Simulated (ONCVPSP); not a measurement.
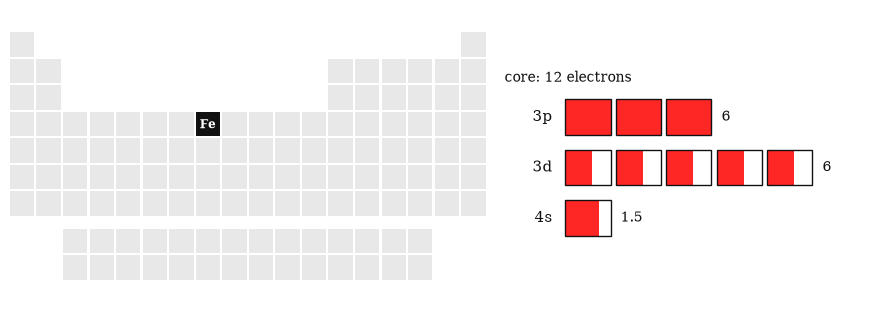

Left, the place of iron in the periodic table; right, the valence shells of the reference configuration: a box for each of the 2l + 1 orbitals, shaded by the share of the shell that is filled, with the electron count at the right.

# Pseudopotential generation, with input and output: Fe

- system: iron (Fe, Z = 26), core [Ne] 3s2, reference valence 3p6 3d6 4s1.5 (an ion of charge +0.5), valence charge 14.
- method: ONCV potential, PBEsol, fully relativistic, made with ONCVPSP 4.0.1

## Results in brief

- outcome: generated, with a ghost state
- cutoffs needed: 47 Ha and 53 Ha (the cutoffs at which the residual kinetic energy of the hardest occupied pseudo-wave falls to 1 and 0.1 mHa per electron)
- ghost test: GHOST(-) flagged for s at -15.2 eV; no localised positive-energy state flagged
- largest excitation error: -18 meV (all-electron minus pseudo) for 3p6 3d6 4s0, out of 4 test configurations
- range over which the phases arctan(r R′/R) at the test radius agree within 0.05 rad (a looser test near the poles than one of phase shifts): p3/2: over the whole range computed; p1/2: over the whole range computed; d5/2: up to about 1.3 Ha; d3/2: up to about 1.3 Ha; s: not judged, the stored energies step over a narrow level; f7/2: not judged, local potential alone; f5/2: not judged, local potential alone
- hardware: 1 CPU thread, shared host
- wall time: 5.5 s

## Remarks

The potential has a bound ghost state, so it can't be used as it stands.

## The input
```
# ATOM AND REFERENCE CONFIGURATION
# atsym  z   nc   nv     iexc    psfile
  Fe 26.00    4    3  -116133      upf
#
#   n    l    f
    1    0    2.00
    2    0    2.00
    2    1    6.00
    3    0    2.00
    3    1    6.00
    3    2    6.00
    4    0    1.50
#
# PSEUDOPOTENTIAL AND OPTIMIZATION
# lmax
    2
#
#   l,   rc,      ep,       ncon, nbas, qcut
    0    2.15    0.00    3    6    3.40
    1    1.20    0.00    3    6   11.30
    2    1.50    0.00    4    9   11.40
#
# LOCAL POTENTIAL
# lloc, lpopt,  rc(5),   dvloc0
    4    5    0.95    6.00
#
# VANDERBILT-KLEINMAN-BYLANDER PROJECTORs
# l, nproj, debl
    0    2    2.00
    1    2    3.60
    2    1    0.70
#
# MODEL CORE CHARGE
# icmod, fcfact, rcfact
    0    0.00    0.00
#
# LOG DERIVATIVE ANALYSIS
# epsh1, epsh2, depsh
   -4.00    5.00    0.02
#
# OUTPUT GRID
# rlmax, drl
    6.00    0.01
#
# TEST CONFIGURATIONS
# ncnf
    4
# nvcnf
#   n    l    f
    3
    3    1    6.00
    3    2    6.00
    4    0    2.00
#
    3
    3    1    6.00
    3    2    6.00
    4    0    1.00
#
    3
    3    1    6.00
    3    2    6.00
    4    0    0.00
#
    3
    3    1    6.00
    3    2    6.50
    4    0    1.50
#
```

Run as:
```bash
oncvpspr.x < Fe.dat > Fe.out
```

## The program's output (extracts)
```
ONCVPSP  (Optimized Norm-Conservinng Vanderbilt PSeudopotential)
relativistic version 4.0.1

#   n    l    f        energy (Ha)
    1    0    2.00    -2.5703492D+02
    2    0    2.00    -3.0230667D+01
    2    1    6.00    -2.5638864D+01    -2.6096831D+01
    3    0    2.00    -3.5948312D+00
    3    1    6.00    -2.3329908D+00    -2.3896965D+00
    3    2    6.00    -4.2318512D-01    -4.2881775D-01
    4    0    1.50    -3.2006406D-01

Reference configufation results
  iterations    31
  all-electron total energy (Ha)   -1.27115988D+03

Begin loop to  construct optimized pseudo wave functions
and semi-local pseudopoentials for all angular momenta

   Wellstate for l =  0  n =  6 kap= -1
     eigenvalue =   1.6799
     asymptotic potential =   2.1799
     half-point radius =  4.3863

Calculating optimized projector #   1

 for l=   0

    Fraction of norm inside rc  0.282879
    Optimizing pswf for qcut=   3.39 a_B^-1,  ecut=   5.76 Ha
    Residual kinetic energy error=  1.23D-04 Ha

    Energy error per electron        Cutoff
         Ha          eV             Ha
         0.01000     0.27211        2.84
         0.00100     0.02721        4.50
         0.00010     0.00272        5.97
         0.00001     0.00027       17.10

Calculating optimized projector #   2

 for l=   0

    Fraction of norm inside rc  0.124518
    Optimizing pswf for qcut=   3.39 a_B^-1,  ecut=   5.76 Ha
    Residual kinetic energy error=  1.45D-03 Ha

    Energy error per electron        Cutoff
         Ha          eV             Ha
         0.01000     0.27211        4.81
         0.00100     0.02721        5.92
         0.00010     0.00272       12.51
         0.00001     0.00027       35.29

   Wellstate for l =  1  n =  5 kap= -2
     eigenvalue =   1.2670
     asymptotic potential =   1.7670
     half-point radius =  3.4960

Calculating optimized projector #   1

 for l=   1

    Fraction of norm inside rc  0.844011
    Optimizing pswf for qcut=  11.29 a_B^-1,  ecut=  63.75 Ha
    Residual kinetic energy error=  1.79D-07 Ha

    Energy error per electron        Cutoff
         Ha          eV             Ha
         0.01000     0.27211       26.24
         0.00100     0.02721       33.88
         0.00010     0.00272       40.86
         0.00001     0.00027       46.23

Calculating optimized projector #   2

 for l=   1

    Fraction of norm inside rc  0.042103
    Optimizing pswf for qcut=  11.29 a_B^-1,  ecut=  63.75 Ha
    Residual kinetic energy error=  5.30D-08 Ha

    Energy error per electron        Cutoff
         Ha          eV             Ha
         0.01000     0.27211       20.60
         0.00100     0.02721       28.85
         0.00010     0.00272       35.74
         0.00001     0.00027       41.58

   Wellstate for l =  1  n =  5 kap=  1
     eigenvalue =   1.2103

Calculating optimized projector #   1

 for l=   1

    Fraction of norm inside rc  0.850898
    Optimizing pswf for qcut=  11.29 a_B^-1,  ecut=  63.75 Ha
    Residual kinetic energy error=  1.49D-07 Ha

    Energy error per electron        Cutoff
         Ha          eV             Ha
         0.01000     0.27211       26.93
         0.00100     0.02721       34.77
         0.00010     0.00272       41.83
         0.00001     0.00027       47.50

Calculating optimized projector #   2

 for l=   1

    Fraction of norm inside rc  0.042277
    Optimizing pswf for qcut=  11.29 a_B^-1,  ecut=  63.75 Ha
    Residual kinetic energy error=  4.31D-08 Ha

    Energy error per electron        Cutoff
         Ha          eV             Ha
         0.01000     0.27211       21.07
         0.00100     0.02721       29.50
         0.00010     0.00272       36.59
         0.00001     0.00027       42.70

Calculating optimized projector #   1

 for l=   2

    Fraction of norm inside rc  0.782090
    Optimizing pswf for qcut=  11.41 a_B^-1,  ecut=  65.11 Ha
    Residual kinetic energy error=  2.50D-07 Ha

    Energy error per electron        Cutoff
         Ha          eV             Ha
         0.01000     0.27211       39.29
         0.00100     0.02721       47.05
         0.00010     0.00272       53.26
         0.00001     0.00027       58.07

Calculating optimized projector #   1

 for l=   2

    Fraction of norm inside rc  0.785202
    Optimizing pswf for qcut=  11.41 a_B^-1,  ecut=  65.11 Ha
    Residual kinetic energy error=  2.51D-07 Ha

    Energy error per electron        Cutoff
         Ha          eV             Ha
         0.01000     0.27211       39.36
         0.00100     0.02721       47.10
         0.00010     0.00272       53.31
         0.00001     0.00027       58.12

Construct Vanderbilt / Kleinmman-Bylander projectors

B matrix Hermiticity error, ll=  0  kap= -1
   1   2   -7.9770D-05

  Orthonormal projector coefficients  6.1250E+00  5.1210E-01

B matrix Hermiticity error, ll=  1  kap= -2
   1   2   -3.6983D-04

  Orthonormal projector coefficients -1.8744E+00  7.4758E-01

B matrix Hermiticity error, ll=  1  kap=  1
   1   2   -3.7792D-04

  Orthonormal projector coefficients -2.0247E+00  6.5405E-01

 Orthonormal scalar projector coefficients, l =  1
 -1.9237E+00  7.1482E-01  7.5322E-04 -2.9735E-05

 Orthonormal spin-orbit projector coefficients, l =  1
  1.5539E-01  2.5394E-02 -1.6360E-02 -1.9083E-03

 Orthonormal scalar projector coefficients, l =  2
 -6.5017E+00 -1.4134E-07

 Orthonormal spin-orbit projector coefficients, l =  2
  9.1367E-03 -6.7050E-05

Pseudoatom total energy  -87.617107

Diagnostic tests using Vanderbilt-Kleinman-Bylander pseudopotentials
  relativistic with J = L +/- 1/2 projectors

   l  kap   rcore       rmatch      e in        delta e    norm test   slope test

   0  -1   2.1600867   2.2256716  -0.3200641   0.0000041   1.0000422   0.9998507
   0  -1   2.1600867   2.2256716   1.6799359  -0.0000103   1.0001957   1.0001957

   1  -2   1.2019020   1.2383944  -2.3329908  -0.0000036   1.0001541   1.0001851
   1   1   1.2019020   1.2383944  -2.3896965   0.0000112   1.0001621   1.0001709
   1  -2   1.2019020   1.2383944   1.2670092   0.0000859   1.0003360   1.0003360
   1   1   1.2019020   1.2383944   1.2613139   0.0000996   1.0003334   1.0003334

   2  -3   1.5086633   1.5544696  -0.4231851  -0.0000053   0.9999945   1.0000200
   2   2   1.5086633   1.5544696  -0.4288178   0.0000023   1.0000033   0.9999891

Diagnostic tests using Vanderbilt-Kleinman-Bylander pseudopotentials
  relativistic with scalar and spin-orbit non-local projectors

   l  kap   rcore       rmatch      e in        delta e    norm test   slope test

   0  -1   2.1600867   2.2256716  -0.3200641   0.0000041   1.0000422   0.9998507
   0  -1   2.1600867   2.2256716   1.6799359  -0.0000103   1.0001957   1.0001957

   1  -2   1.2019020   1.2383944  -2.3329908  -0.0000084   1.0001536   1.0001827
   1   1   1.2019020   1.2383944  -2.3896965   0.0000066   1.0001615   1.0001686
   1  -2   1.2019020   1.2383944   1.2670092   0.0000881   1.0003359   1.0003359
   1   1   1.2019020   1.2383944   1.2613139   0.0001018   1.0003335   1.0003335

   2  -3   1.5086633   1.5544696  -0.4231851  -0.0000052   0.9999945   1.0000200
   2   2   1.5086633   1.5544696  -0.4288178   0.0000024   1.0000033   0.9999891

Ghost test for J = L + 1/2

 Testing for bound ghosts
   n   l    E NL Schr. Eq   E Basis Diag.   E Cutoff

       0                       -0.557817     26.69  WARNING - GHOST(-)
   1   0       -0.320060       -0.314630     26.69

   2   1       -2.332994       -2.332860    107.47

   3   2       -0.423190       -0.421039    151.44

 Testing for highly-localized positive-energy ghosts
       l    <radius>/rc     E Basis Diag.   E Cutoff

Ghost test for J = L - 1/2

 Testing for bound ghosts
   n   l    E NL Schr. Eq   E Basis Diag.   E Cutoff

       0                       -0.557817     26.69  WARNING - GHOST(-)
   1   0       -0.320060       -0.314630     26.69

   2   1       -2.389685       -2.389566    107.47

   3   2       -0.428815       -0.426746    151.44

 Testing for highly-localized positive-energy ghosts
       l    <radius>/rc     E Basis Diag.   E Cutoff

Test configuration 0

   n   l kap    f        eae           eps        diff
   1   0  -1  2.0000 -257.03492006
   2   0  -1  2.0000  -30.23066678
   2   1  -2  4.0000  -25.63886385
   2   1   1  2.0000  -26.09683143
   3   0  -1  2.0000   -3.59483118
   3   1  -2  4.0000   -2.33299080   -2.33299437   -3.57E-06
   3   1   1  2.0000   -2.38969651   -2.38968530    1.12E-05
   3   2  -3  3.6000   -0.42318512   -0.42319037   -5.25E-06
   3   2   2  2.4000   -0.42881775   -0.42881543    2.32E-06
   4   0  -1  1.5000   -0.32006406   -0.32006000    4.07E-06

    Total energies and differences
      AE_ref= -1.27115988E+03  AE_tst= -1.27115988E+03  dif=  0.00E+00
      PS_ref= -8.76171073E+01  PS_tst= -8.76171073E+01  dif= -8.10E-13
      PSP excitation error=  8.10E-13

Test configuration 1

   n   l kap    f        eae           eps        diff
   1   0  -1  2.0000 -256.88435080
   2   0  -1  2.0000  -30.08318902
   2   1  -2  4.0000  -25.49113370
   2   1   1  2.0000  -25.94907657
   3   0  -1  2.0000   -3.44506375
   3   1  -2  4.0000   -2.18294868   -2.18424633   -1.30E-03
   3   1   1  2.0000   -2.23970812   -2.24101320   -1.31E-03
   3   2  -3  3.6000   -0.27447719   -0.27505551   -5.78E-04
   3   2   2  2.4000   -0.28007191   -0.28064573   -5.74E-04
   4   0  -1  2.0000   -0.19515316   -0.19497031    1.83E-04

    Total energies and differences
      AE_ref= -1.27115988E+03  AE_tst= -1.27128829E+03  dif= -1.28E-01
      PS_ref= -8.76171073E+01  PS_tst= -8.77454671E+01  dif= -1.28E-01
      PSP excitation error= -5.23E-05

Test configuration 2

   n   l kap    f        eae           eps        diff
   1   0  -1  2.0000 -257.20014513
   2   0  -1  2.0000  -30.39185278
   2   1  -2  4.0000  -25.80037915
   2   1   1  2.0000  -26.25837932
   3   0  -1  2.0000   -3.75857550
   3   1  -2  4.0000   -2.49699065   -2.49531479    1.68E-03
   3   1   1  2.0000   -2.55364193   -2.55192080    1.72E-03
   3   2  -3  3.6000   -0.58512644   -0.58437013    7.56E-04
   3   2   2  2.4000   -0.59080754   -0.59003948    7.68E-04
   4   0  -1  1.0000   -0.45297073   -0.45325406   -2.83E-04

    Total energies and differences
      AE_ref= -1.27115988E+03  AE_tst= -1.27096689E+03  dif=  1.93E-01
      PS_ref= -8.76171073E+01  PS_tst= -8.74240594E+01  dif=  1.93E-01
      PSP excitation error= -6.61E-05

Test configuration 3

   n   l kap    f        eae           eps        diff
   1   0  -1  2.0000 -257.56817442
   2   0  -1  2.0000  -30.74896312
   2   1  -2  4.0000  -26.15837125
   2   1   1  2.0000  -26.61645981
   3   0  -1  2.0000   -4.12142004
   3   1  -2  4.0000   -2.86010518   -2.85373238    6.37E-03
   3   1   1  2.0000   -2.91666873   -2.91016522    6.50E-03
   3   2  -3  3.6000   -0.94154405   -0.93844934    3.09E-03
   3   2   2  2.4000   -0.94735406   -0.94423726    3.12E-03
   4   0  -1  0.0000   -0.73466639   -0.73466639    0.00E+00

    Total energies and differences
      AE_ref= -1.27115988E+03  AE_tst= -1.27037463E+03  dif=  7.85E-01
      PS_ref= -8.76171073E+01  PS_tst= -8.68311995E+01  dif=  7.86E-01
      PSP excitation error= -6.62E-04

Test configuration 4

   n   l kap    f        eae           eps        diff
   1   0  -1  2.0000 -256.79431685
   2   0  -1  2.0000  -29.98116047
   2   1  -2  4.0000  -25.39021183
   2   1   1  2.0000  -25.84825902
   3   0  -1  2.0000   -3.35446442
   3   1  -2  4.0000   -2.09531513   -2.09294358    2.37E-03
   3   1   1  2.0000   -2.15160563   -2.14919413    2.41E-03
   3   2  -3  3.9000   -0.20025197   -0.19942574    8.26E-04
   3   2   2  2.6000   -0.20554299   -0.20470987    8.33E-04
   4   0  -1  1.5000   -0.17471233   -0.17515617   -4.44E-04

    Total energies and differences
      AE_ref= -1.27115988E+03  AE_tst= -1.27131516E+03  dif= -1.55E-01
      PS_ref= -8.76171073E+01  PS_tst= -8.77721663E+01  dif= -1.55E-01
      PSP excitation error= -2.24E-04
```

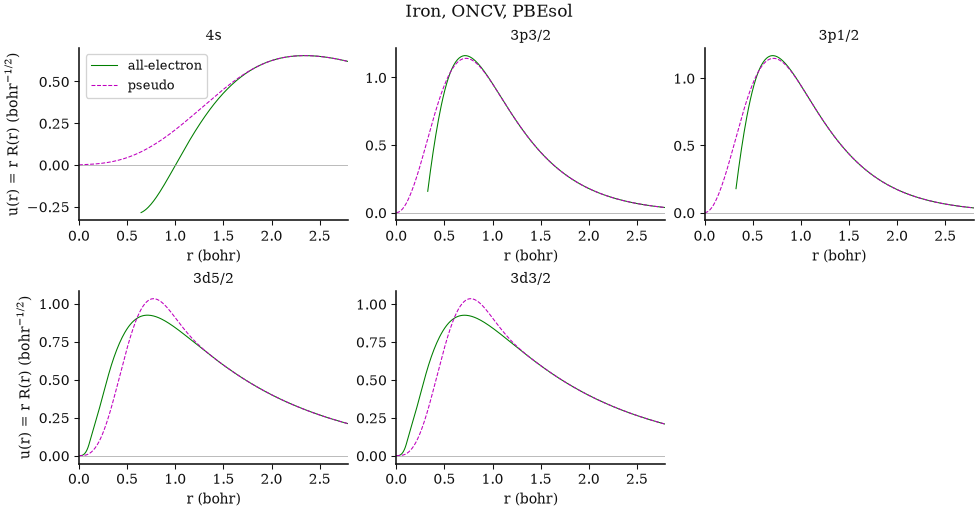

Partial waves u(r) = r R(r), all-electron (solid) and pseudo (dashed). The innermost oscillations of some all-electron curves aren't drawn. Reference configuration 3p6 3d6 4s1.5.

- Matching radii: 4s at 2.15 bohr; 3p3/2 at 1.20 bohr; 3p1/2 at 1.20 bohr; 3d5/2 at 1.50 bohr; 3d3/2 at 1.50 bohr. The curves merge smoothly, so the plot gives these only roughly.
- Nodes of the pseudo-waves: 4s has no node; 3p3/2 has no node; 3p1/2 has no node; 3d5/2 has no node; 3d3/2 has no node.
- Cutoffs needed: 47 Ha (loose) and 53 Ha (tight), as the cutoffs at which the residual kinetic energy of the hardest occupied pseudo-wave falls to 1 and 0.1 mHa per electron. The potential isn't sound: its ghost test gives GHOST(-) flagged for s at -15.2 eV; no localised positive-energy state flagged.

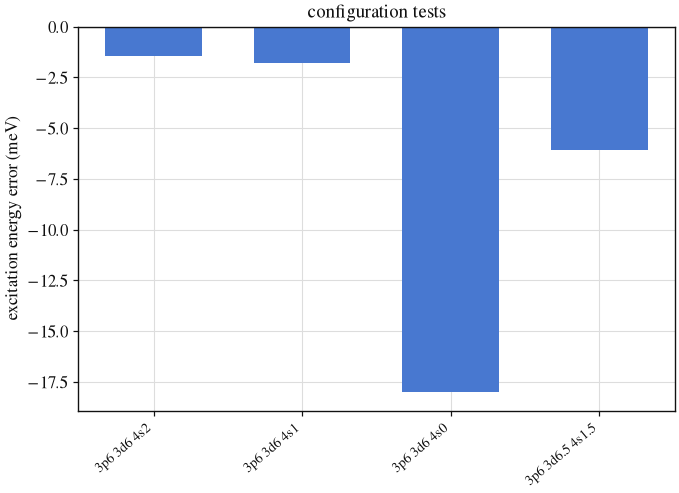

Errors, all-electron minus pseudo, of the energies of valence configurations relative to the unpolarised reference 3p6 3d6 4s1.5.

- Worst configuration: 3p6 3d6 4s0 (charge +2): the error is -18 meV on an all-electron energy of +21.37 eV relative to the reference, or 0.084 %.
- Configurations within 10 meV and within 50 meV: 3 and 4 of 4.

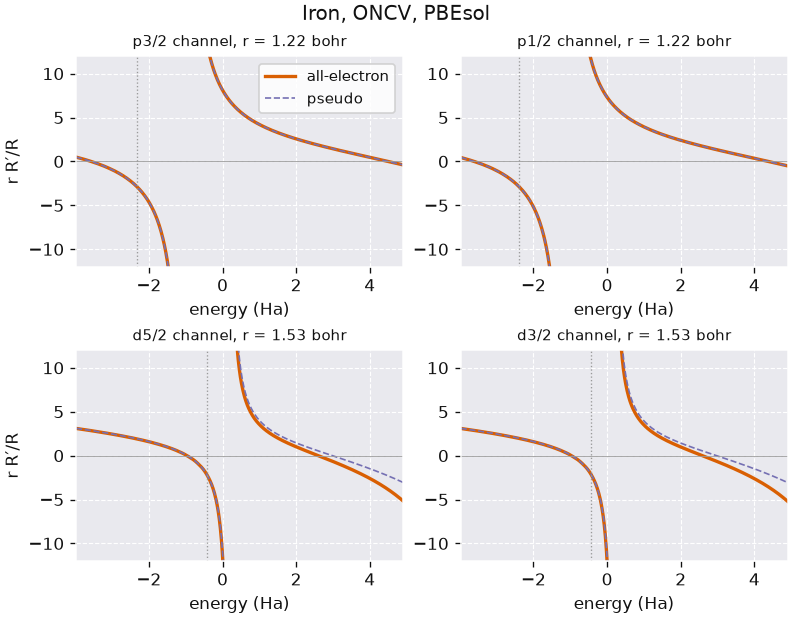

Logarithmic derivatives r R′/R at the test radius against energy, all-electron atom (solid) and pseudo-atom (dashed). Here R(r) is the radial function. The dotted line marks the reference energy of the channel. Not drawn: s: not judged, the stored energies step over a narrow level; f7/2: not judged; f5/2: not judged.

- Poles, where the radial function vanishes at the test radius: p3/2: all-electron at -1.0 Ha, pseudo at -1.0 Ha; p1/2: all-electron at -1.1 Ha, pseudo at -1.1 Ha; d5/2: all-electron at 0.2 Ha, pseudo at 0.2 Ha; d3/2: all-electron at 0.2 Ha, pseudo at 0.2 Ha.
- Zeros of the logarithmic derivative: p3/2: all-electron -3.6 and 4.5 Ha, pseudo -3.6 and 4.5 Ha; p1/2: all-electron -3.6 and 4.4 Ha, pseudo -3.6 and 4.4 Ha; d5/2: all-electron -1.0 and 2.6 Ha, pseudo -1.0 and 3.0 Ha; d3/2: all-electron -1.0 and 2.6 Ha, pseudo -1.0 and 3.0 Ha.

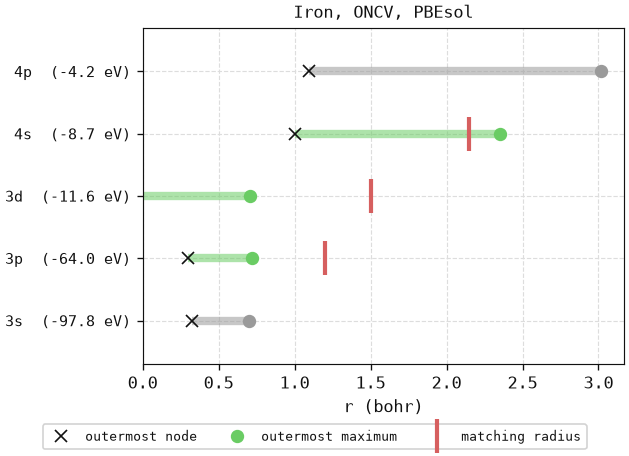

Outer shells of the all-electron reference atom: each bar runs from the outermost node (or the nucleus) to the outermost maximum of u(r); the tick is the radius chosen for the pseudo-wave. Shells without a tick have no pseudo-wave of their own. Levels, nodes and maxima are from ld1.x, scalar-relativistic.

- Radii against the shells: 3p: 1.20 bohr, outside the maximum; 3d: 1.50 bohr, outside the maximum; 4s: 2.15 bohr, between node and maximum.
